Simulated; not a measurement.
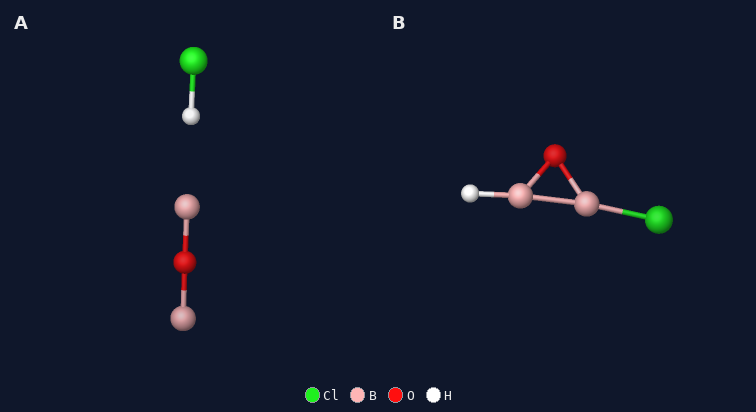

2 stationary structures of one formula. Geometries: PBE0-D4/def2-TZVP. Electronic energies: r2SCAN-D4/def2-TZVPP, without zero-point energy. No frequency run is at hand to confirm each as a minimum.

Question: Rank them by energy, lowest first.

Answer: B is lowest (Cs); A lies 394.5 kJ/mol above it (C∞v).

Of two timed runs behind this (r2SCAN-D4/def2-TZVPP; inputs of 5 atoms), the shorter took 6.5 s of wall time and the longer 7.5 s, on 2 threads of AMD EPYC. The hosts were shared, and the program was a development build.
